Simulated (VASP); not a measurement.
# Run report: CF$_{4}$, geometry relaxation (part 1 of 2)

CF$_{4}$ (5 atoms in the cell), computed with Kohn-Sham DFT of a periodic cell, PBE with D3(BJ), VASP PAW PBE potentials, recommended, no spin polarisation (VASP 6.6.1).

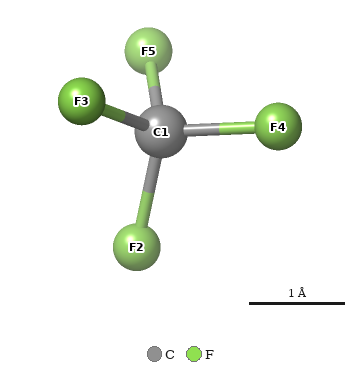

Figure 1. The structure as given in the input (ball-and-stick view of the molecule without its box, seen at a tilt; atoms are numbered from 1 in the order of the input). Bond lengths as drawn: C–F 1.31 Å.

Summary

| quantity | value |
| --- | --- |
| outcome | converged |
| electrons treated | 32 |
| free energy | −25.7272 eV |
| dispersion energy | −0.0488 eV |
| Fermi energy | −10.293 eV |
| gap on the k-point mesh | 9.94 eV |
| final volume | 2215.62 Å³ |
| largest force (length of the vector) at the end, held atoms and coordinates included | 0.006 eV/Å |
| hardware | 4 threads of Intel Xeon (Granite Rapids), 64 GiB of memory available, shared host |
| wall time | 78 s (CPU time 4 min) |
| peak memory | 0.48 GiB |

INCAR
```
  PREC = Accurate
  ENCUT = 400
  EDIFF = 1E-6
  ISMEAR = 0
  SIGMA = 0.01
  LREAL = False
  LASPH = True
  NELM = 100
  ALGO = Fast
  ISIF = 2
  LWAVE = False
  LCHARG = False
  GGA = PE
  IVDW = 12
  IBRION = 2
  NSW = 120
  EDIFFG = -0.03
  ISYM = 0
```

KPOINTS
```
Automatic mesh
0
Gamma
  1 1 1
```

POSCAR
```
CF4
1.0
   12.5430149288      0.0000000000      0.0000000000
    0.0000000000     13.0430149288      0.0000000000
    0.0000000000      0.0000000000     13.5430149288
C F
1 4
Selective dynamics
Direct
    0.4999999938      0.5038334516      0.5000000198  F F F
    0.4128792526      0.4705613165      0.4566769561  T T T
    0.4807862922      0.5199259612      0.5941135538  T T T
    0.5757599428      0.4349006283      0.4908560000  T T T
    0.5305745185      0.5899459899      0.4583534703  T T T
```

Run as:
```bash
cat potpaw_PBE.64/C/POTCAR potpaw_PBE.64/F/POTCAR > POTCAR
mpirun -np 4 vasp_gam > vasp.out
```

OSZICAR
```
N       E                     dE             d eps       ncg     rms          rms(c)
DAV:   1     0.379634928634E+03    0.37963E+03   -0.85032E+03    56   0.800E+02
DAV:   2     0.133710179674E+03   -0.24592E+03   -0.24343E+03    76   0.181E+02
DAV:   3     0.114104056760E+02   -0.12230E+03   -0.12176E+03    64   0.103E+02
DAV:   4    -0.237390382213E+02   -0.35149E+02   -0.33923E+02    56   0.470E+01
DAV:   5    -0.271152781348E+02   -0.33762E+01   -0.33755E+01    44   0.119E+01    0.970E+00
RMM:   6    -0.254907742790E+02    0.16245E+01   -0.72838E+00    40   0.180E+01    0.429E+00
RMM:   7    -0.255542827083E+02   -0.63508E-01   -0.14545E+00    40   0.770E+00    0.231E+00
RMM:   8    -0.255684186827E+02   -0.14136E-01   -0.11580E-01    40   0.289E+00    0.250E-01
RMM:   9    -0.255719576845E+02   -0.35390E-02   -0.26635E-02    46   0.104E+00    0.143E-01
RMM:  10    -0.255723350525E+02   -0.37737E-03   -0.51547E-03    43   0.526E-01    0.954E-02
RMM:  11    -0.255724512235E+02   -0.11617E-03   -0.23769E-03    40   0.334E-01    0.373E-02
RMM:  12    -0.255725269708E+02   -0.75747E-04   -0.17111E-04    41   0.105E-01    0.265E-02
RMM:  13    -0.255726284889E+02   -0.10152E-03   -0.60738E-05    40   0.568E-02    0.403E-03
RMM:  14    -0.255726503589E+02   -0.21870E-04   -0.10458E-05    40   0.194E-02    0.362E-03
RMM:  15    -0.255726984650E+02   -0.48106E-04   -0.58559E-06    28   0.135E-02    0.265E-03
RMM:  16    -0.255727193801E+02   -0.20915E-04   -0.98139E-07    24   0.650E-03    0.194E-03
RMM:  17    -0.255727430628E+02   -0.23683E-04   -0.15650E-06    27   0.678E-03    0.145E-03
RMM:  18    -0.255727494178E+02   -0.63550E-05   -0.38689E-07    24   0.364E-03    0.115E-03
RMM:  19    -0.255727565634E+02   -0.71456E-05   -0.51550E-07    24   0.424E-03    0.657E-04
RMM:  20    -0.255727579290E+02   -0.13655E-05   -0.18818E-07    22   0.291E-03    0.800E-04
RMM:  21    -0.255727593051E+02   -0.13761E-05   -0.22691E-08    13   0.163E-03    0.365E-04
RMM:  22    -0.255727605420E+02   -0.12369E-05   -0.18322E-07    24   0.279E-03    0.442E-04
RMM:  23    -0.255727607657E+02   -0.22374E-06    0.00000E+00     8   0.113E-03
   1 F= -.25621760E+02 E0= -.25621760E+02  d E =-.256218E+02
       N       E                     dE             d eps       ncg     rms          rms(c)
DAV:   1    -0.249903907580E+02    0.58237E+00   -0.22243E+02    48   0.133E+02    0.458E+00
RMM:   2    -0.253541410611E+02   -0.36375E+00   -0.60296E+00    40   0.205E+01    0.186E+00
RMM:   3    -0.253745686124E+02   -0.20428E-01   -0.44741E-01    40   0.633E+00    0.110E+00
RMM:   4    -0.253847464550E+02   -0.10178E-01   -0.14662E-01    40   0.292E+00    0.253E-01
RMM:   5    -0.253867261959E+02   -0.19797E-02   -0.22990E-02    43   0.112E+00    0.245E-01
RMM:   6    -0.253862789451E+02    0.44725E-03   -0.25951E-03    43   0.384E-01    0.232E-01
RMM:   7    -0.253866722572E+02   -0.39331E-03   -0.67341E-04    40   0.186E-01    0.250E-01
RMM:   8    -0.253864282157E+02    0.24404E-03   -0.32504E-02    47   0.851E-01    0.141E-01
RMM:   9    -0.253864592468E+02   -0.31031E-04   -0.11539E-03    40   0.287E-01    0.120E-01
RMM:  10    -0.253858319568E+02    0.62729E-03   -0.99461E-04    40   0.191E-01    0.798E-02
RMM:  11    -0.253856565870E+02    0.17537E-03   -0.19980E-03    43   0.192E-01    0.855E-03
RMM:  12    -0.253857309346E+02   -0.74348E-04   -0.27503E-04    41   0.939E-02    0.273E-02
RMM:  13    -0.253857184755E+02    0.12459E-04   -0.33496E-05    40   0.407E-02    0.172E-02
RMM:  14    -0.253857162560E+02    0.22195E-05   -0.42492E-04    44   0.955E-02    0.223E-02
RMM:  15    -0.253857097341E+02    0.65220E-05   -0.51262E-05    40   0.391E-02    0.110E-02
RMM:  16    -0.253857145826E+02   -0.48485E-05   -0.17659E-05    36   0.202E-02    0.563E-03
RMM:  17    -0.253857195376E+02   -0.49550E-05   -0.78871E-06    36   0.173E-02    0.395E-03
RMM:  18    -0.253857230748E+02   -0.35373E-05   -0.98878E-06    31   0.143E-02    0.416E-03
RMM:  19    -0.253857264733E+02   -0.33985E-05   -0.10402E-06    24   0.701E-03    0.373E-03
RMM:  20    -0.253857291342E+02   -0.26609E-05   -0.83922E-07    24   0.690E-03    0.347E-03
RMM:  21    -0.253857301712E+02   -0.10370E-05   -0.18114E-06    27   0.687E-03    0.179E-03
RMM:  22    -0.253857310138E+02   -0.84257E-06   -0.68676E-07    24   0.452E-03
   2 F= -.25434027E+02 E0= -.25434027E+02  d E =0.187733E+00
       N       E                     dE             d eps       ncg     rms          rms(c)
DAV:   1    -0.255279571303E+02   -0.14223E+00   -0.93142E+01    48   0.893E+01    0.265E+00
RMM:   2    -0.256739048635E+02   -0.14595E+00   -0.19719E+00    40   0.113E+01    0.122E+00
RMM:   3    -0.256715946946E+02    0.23102E-02   -0.12663E-01    40   0.327E+00    0.593E-01
RMM:   4    -0.256766662553E+02   -0.50716E-02   -0.34765E-02    40   0.140E+00    0.139E-01
RMM:   5    -0.256781205365E+02   -0.14543E-02   -0.83482E-03    46   0.552E-01    0.822E-02
RMM:   6    -0.256779664031E+02    0.15413E-03   -0.12948E-03    40   0.246E-01    0.564E-02
RMM:   7    -0.256783401097E+02   -0.37371E-03   -0.95843E-04    40   0.203E-01    0.363E-02
RMM:   8    -0.256783063760E+02    0.33734E-04   -0.12266E-04    40   0.799E-02    0.154E-02
RMM:   9    -0.256783522188E+02   -0.45843E-04   -0.21202E-04    40   0.789E-02    0.196E-02
RMM:  10    -0.256783668186E+02   -0.14600E-04   -0.40419E-05    40   0.442E-02    0.748E-03
RMM:  11    -0.256783774490E+02   -0.10630E-04   -0.12137E-05    40   0.253E-02    0.257E-03
RMM:  12    -0.256784080642E+02   -0.30615E-04   -0.50341E-06    32   0.170E-02    0.655E-03
RMM:  13    -0.256784136168E+02   -0.55526E-05   -0.46282E-06    31   0.138E-02    0.112E-03
RMM:  14    -0.256784217935E+02   -0.81767E-05   -0.55105E-06    28   0.138E-02    0.452E-03
RMM:  15    -0.256784297587E+02   -0.79652E-05   -0.10272E-05    37   0.171E-02    0.333E-03
RMM:  16    -0.256784297217E+02    0.36998E-07   -0.50927E-07    24   0.499E-03
   3 F= -.25727205E+02 E0= -.25727205E+02  d E =-.105446E+00
```

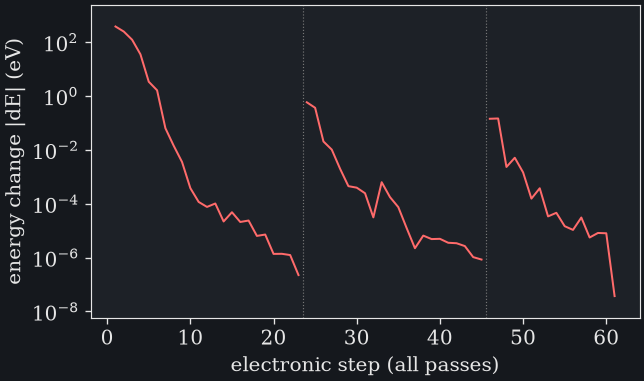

Figure 2. Convergence of the self-consistent field: energy change |dE| against the electronic step. Each stretch between dotted lines is the SCF of one geometry step of a relaxation. The 3 ionic steps take 16 to 23 electronic steps each.

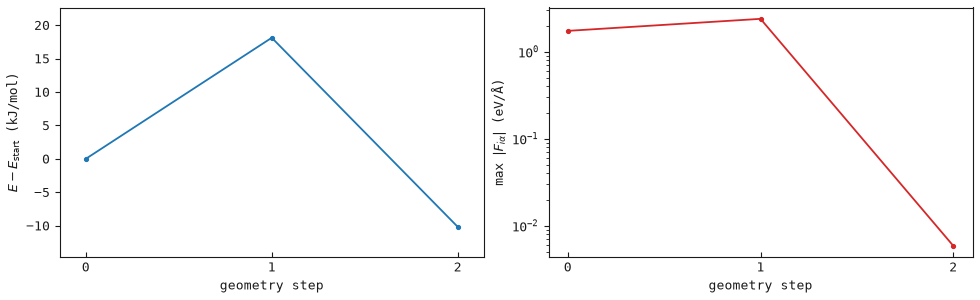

Figure 3. Progress of the relaxation, step by step (steps are counted from 0).

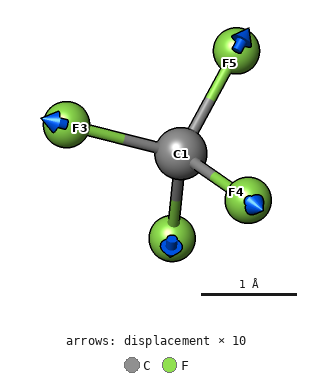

Figure 4. The starting structure with the displacements as blue arrows, magnified 10 times (ball-and-stick view of the molecule without its box, seen at a tilt). The two geometries are laid on each other by the best rigid fit. After 2 geometry steps the energy has fallen by 10.2 kJ/mol. The largest force component goes from 1.7 to 0.0059 eV/Å. The largest moves after the best rigid fit, 0.031 Å, are those of F2, F3, F4 and F5. C stays in place. Distances before and after: C1–F2 1.314 → 1.345 Å. (Atoms are counted from 1 in the order of the input.)

Parts of OUTCAR
```
PREC = Accurate
   ENCUT = 400
   EDIFF = 1E-6
   ISMEAR = 0
   LREAL = False
   LASPH = True
   NELM = 100
   ISIF = 2
   GGA = PE
   IVDW = 12
   IBRION = 2
   NSW = 120
   EDIFFG = -0.03
   ISYM = 0
 IVDW          = 12
 VDW_S6        =  1.00000000  s6, scaling of the dipole-dipole dispersion
 VDW_S8        =  0.78750002  s8, scaling of the dipole-quadrupole dispersion
 VDW_A1        =  0.42890000  a1, scaling of the critical radii
 VDW_A2        =  4.44070005  a2, offset of the critical radii
 VDW_RADIUS    = 50.20216178  two-body interaction cutoff (in Angstroms)
 VDW_CNRADIUS  = 21.16708996  CN, coordination number cutoff (in Angstroms)

 ion  position               nearest neighbor table
   1  0.500  0.504  0.500-   3 1.31   4 1.31   2 1.31   5 1.31
   2  0.413  0.471  0.457-   1 1.31
   3  0.481  0.520  0.594-   1 1.31
   4  0.576  0.435  0.491-   1 1.31
   5  0.531  0.590  0.458-   1 1.31

IMPORTANT INFORMATION: All symmetrisations will be switched off!
NOSYMM: (Re-)initialisation of all symmetry stuff for point group C_1.

----------------------------------------------------------------------------------------

                                     Primitive cell

  volume of cell :    2215.6201

  direct lattice vectors                    reciprocal lattice vectors
    12.543014929  0.000000000  0.000000000     0.079725649  0.000000000  0.000000000
     0.000000000 13.043014929  0.000000000     0.000000000  0.076669390  0.000000000
     0.000000000  0.000000000 13.543014929     0.000000000  0.000000000  0.073838802

  length of vectors
    12.543014929 13.043014929 13.543014929     0.079725649  0.076669390  0.073838802

  position of ions in fractional coordinates (direct lattice)
     0.499999994  0.503833452  0.500000020
     0.412879253  0.470561317  0.456676956
     0.480786292  0.519925961  0.594113554
     0.575759943  0.434900628  0.490856000
     0.530574519  0.589945990  0.458353470

  ion indices of the primitive-cell ions
   primitive index   ion index
                 1           1
                 2           2
                 3           3
                 4           4
                 5           5

----------------------------------------------------------------------------------------

 KPOINTS: Automatic mesh

Automatic generation of k-mesh.
 Grid dimensions read from file:
 generate k-points for:    1    1    1

 Generating k-lattice:

  Cartesian coordinates                     Fractional coordinates (reciprocal lattice)
     0.079725649  0.000000000  0.000000000     1.000000000  0.000000000  0.000000000
     0.000000000  0.076669390  0.000000000     0.000000000  1.000000000  0.000000000
     0.000000000  0.000000000  0.073838802     0.000000000  0.000000000  1.000000000

  Length of vectors
     0.079725649  0.076669390  0.073838802

  Shift w.r.t. Gamma in fractional coordinates (k-lattice)
     0.000000000  0.000000000  0.000000000

 Subroutine IBZKPT returns following result:
 ===========================================

 Found      1 irreducible k-points:

 Following reciprocal coordinates:
            Coordinates               Weight
  0.000000  0.000000  0.000000      1.000000
```
